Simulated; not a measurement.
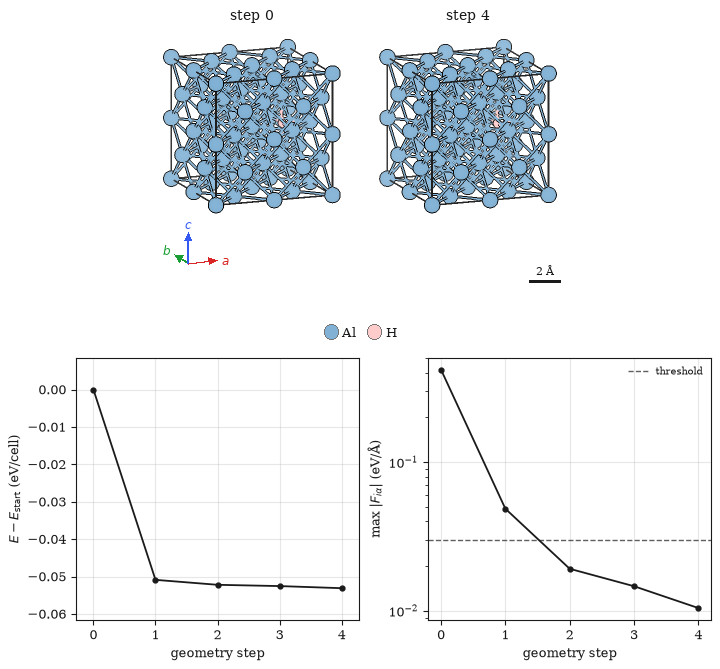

First and last geometry of a relaxation of a defect cell of composition Al32H, with the history of the run. A ball-and-stick model of the cell of the calculation, seen slightly off an axis.

It is an interstitial H in fcc Al. The run was meant to prepare an end point of a later path (interstitial hop) calculation, from a guessed geometry; whether the relaxed structure still is that end point isn't judged here.

Method: DFT PBE-D3(BJ), scalar-relativistic, plane waves, PAW. (plane-wave cutoff 420 eV; k-point mesh 3 × 3 × 3; occupations fermi dirac; smearing width 0.15 eV; no spin polarisation; atoms relaxed in a fixed cell; force threshold 0.03 eV/Å; at most 60 steps)

Did the run converge, and what did it change?

It converged. The atom that moves furthest is the H atom (0.065 Å along [−3 1 −2]). By element the largest moves are H 0.065 Å, Al 0.050 Å. The lattice vectors keep their values. Among the contacts that change: Al–H 1.961 → 2.059 Å, Al–H 1.997 → 2.065 Å, Al–Al 2.864 → 2.927 Å, Al–Al 2.864 → 2.839 Å. After 4 geometry steps the energy has fallen by 53.1 meV per cell of the calculation. Largest force component: 0.42 eV/Å at the start, 0.01 eV/Å at the end. Cost: 25 s on 4 threads of AMD EPYC 9R45 96-Core Processor (Zen 5) (shared host), peak memory 1.5 GiB.

Limits of the set-up: the periodic images lie only 8.1 Å apart, so the values are limited by the cell's size.
